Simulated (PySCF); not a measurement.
**C₃H₁₁BN₂O₂: excited-state calculation**

The run: excited-state calculation of C₃H₁₁BN₂O₂. Method and program: TDDFT PBE0/def2-SVPD, vertical, gas phase, core orbitals frozen in the response (PySCF 2.14.0).

The geometry comes from this level: GFN2-xTB.

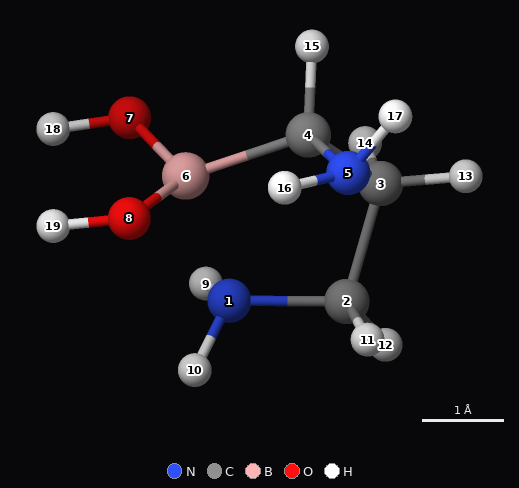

Fig. 1: The structure (ball-and-stick view, seen at a tilt; atoms are numbered from 1 in the order of the input).

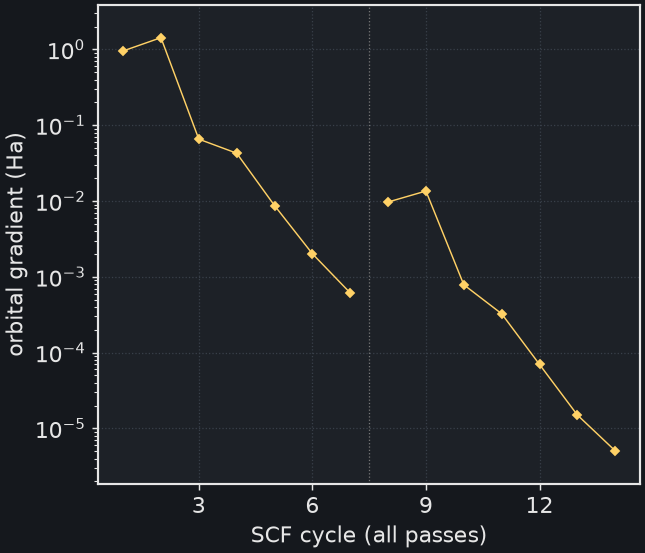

Fig. 2: Convergence of the self-consistent field: orbital gradient against the SCF cycle. The dotted line marks the change from a coarse to the final integration grid. The first 7 cycles use a coarse grid, the final grid takes over at cycle 8, and the field converges after 14 cycles in all.

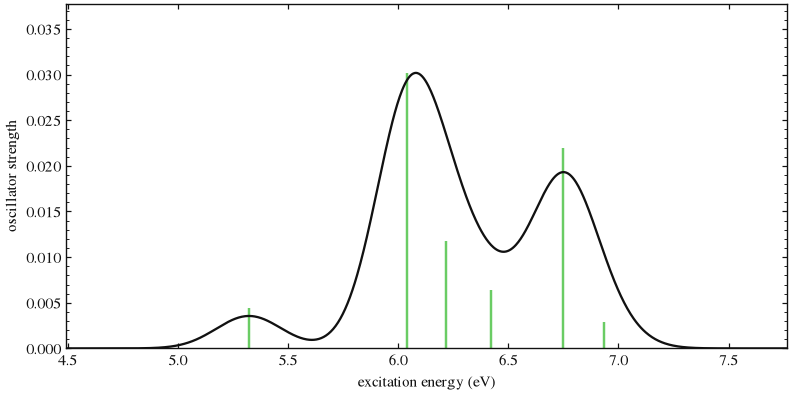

Fig. 3: Computed excitations as sticks (degenerate states added up, dark ones marked on the axis), with a Gaussian envelope of 0.35 eV full width at half maximum, scaled to the tallest. Of the 6 states the lowest lies at 5.32 eV (f = 0.004); the strongest line is at 6.04 eV, or 205 nm (f = 0.030).

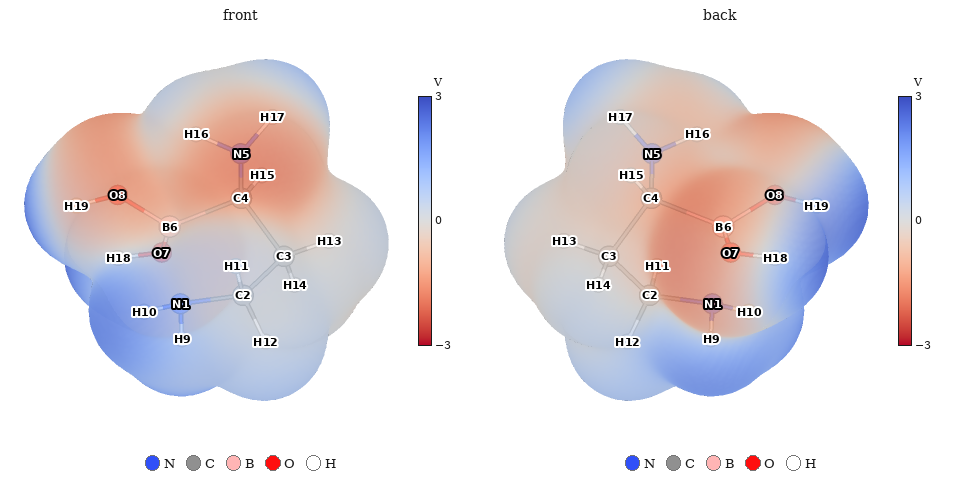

Fig. 4: The molecular electrostatic potential painted on the density surface at 0.002 e/bohr³, seen at a tilt and from behind; red is negative and blue positive. A positive charge is drawn to the negative regions and a negative charge to the positive ones.

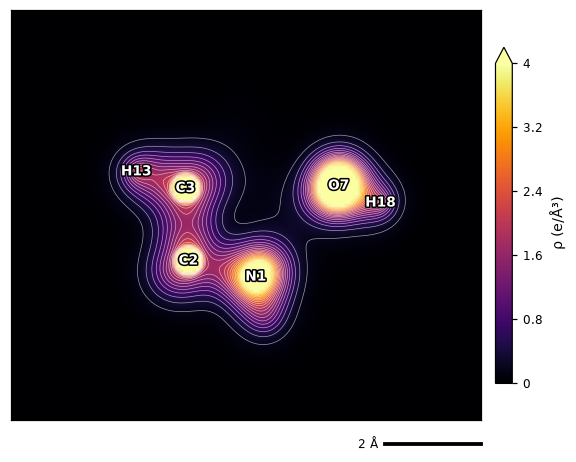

Fig. 5: Electron density on the plane of atoms N1, C2 and C3. C–H (1.09 Å): ρ is about 2 e/Å³ halfway.

The input that produced these results follows, with the program's output.

## Input
```
{"job": {"kind": "uv", "xc": "PBE0", "basis": "def2-SVPD", "nstates": 6, "ntriplets": 2}, "charge": 0, "multiplicity": 1}
N      0.961300    -1.123553     0.298959
C      1.605655     0.185361     0.355627
C      0.907559     1.036742    -0.695988
C     -0.591632     0.862285    -0.404015
N     -0.909888     1.640538     0.799691
B     -0.850718    -0.732345    -0.187573
O     -0.980660    -1.484576    -1.364341
O     -1.590154    -1.089417     0.943820
H      1.304735    -1.671900    -0.481978
H      1.045803    -1.643795     1.163839
H      1.397254     0.622129     1.332062
H      2.688705     0.121237     0.200687
H      1.209692     2.079694    -0.615903
H      1.131070     0.665026    -1.695778
H     -1.160864     1.216322    -1.274189
H     -1.583972     1.130393     1.357196
H     -1.316784     2.536564     0.555855
H     -1.369811    -2.349460    -1.234792
H     -1.907094    -1.991993     0.939361
```

The first line tells a small driver script what to run in PySCF; the rest is the geometry in Å.

Command:
```bash
OMP_NUM_THREADS=1 python <driver script> task.json out
```

## The program's output
```
coarse grid: 15464 points
cycle   1  E = -404.8827552185  dE =  9.966e-01  |g| = 9.545e-01  |ddm| = 7.276e+00
cycle   2  E = -404.6634661478  dE =  2.193e-01  |g| = 1.429e+00  |ddm| = 4.531e+00
cycle   3  E = -405.0716557079  dE = -4.082e-01  |g| = 6.552e-02  |ddm| = 2.726e+00
cycle   4  E = -405.0721681233  dE = -5.124e-04  |g| = 4.278e-02  |ddm| = 2.251e-01
cycle   5  E = -405.0725706566  dE = -4.025e-04  |g| = 8.724e-03  |ddm| = 1.068e-01
cycle   6  E = -405.0725869917  dE = -1.634e-05  |g| = 2.019e-03  |ddm| = 1.989e-02
cycle   7  E = -405.0725878763  dE = -8.845e-07  |g| = 6.139e-04  |ddm| = 5.467e-03
final grid: 148328 points
cycle   8  E = -405.1296173417  dE = -6.819e-05  |g| = 9.709e-03  |ddm| = 2.433e-01
cycle   9  E = -405.1295983054  dE =  1.904e-05  |g| = 1.355e-02  |ddm| = 4.018e-02
cycle  10  E = -405.1296389075  dE = -4.060e-05  |g| = 7.869e-04  |ddm| = 2.333e-02
cycle  11  E = -405.1296390196  dE = -1.121e-07  |g| = 3.261e-04  |ddm| = 1.719e-03
cycle  12  E = -405.1296390423  dE = -2.278e-08  |g| = 7.000e-05  |ddm| = 6.635e-04
cycle  13  E = -405.1296390434  dE = -1.062e-09  |g| = 1.507e-05  |ddm| = 1.969e-04
cycle  14  E = -405.1296390435  dE = -4.741e-11  |g| = 5.077e-06  |ddm| = 5.598e-05
converged SCF energy = -405.1296390435

Static polarisability (au): isotropic 75.728, principal 70.023 77.021 80.139

Singlet excitations
state   eV       nm        f      main configurations
  1   5.3232    232.9   0.00438   H->L 0.98
  2   6.0391    205.3   0.03018   H-1->L 0.95
  3   6.2163    199.5   0.01173   H->L+1 0.80, H->L+3 0.12
  4   6.4219    193.1   0.00639   H->L+3 0.54, H->L+2 0.21, H->L+1 0.17
  5   6.7482    183.7   0.02193   H->L+2 0.71, H->L+3 0.22
  6   6.9350    178.8   0.00284   H-2->L 0.80, H-3->L 0.12

Triplet excitations (Tamm-Dancoff, eV): 5.2709 5.8834
```

## Summary

- outcome: converged
- total energy: −405.129639 hartree
- HOMO: −6.25 eV
- LUMO: −0.10 eV
- dipole moment: 3.24 D
- mean polarisability: 75.73 a.u.
- lowest singlet excitation: 5.32 eV
- hardware: 1 CPU thread, shared host
- wall time: 90 s
- peak memory: 1 GiB

Hardware used: one thread of Arm Neoverse N1. The machine was shared with other jobs.
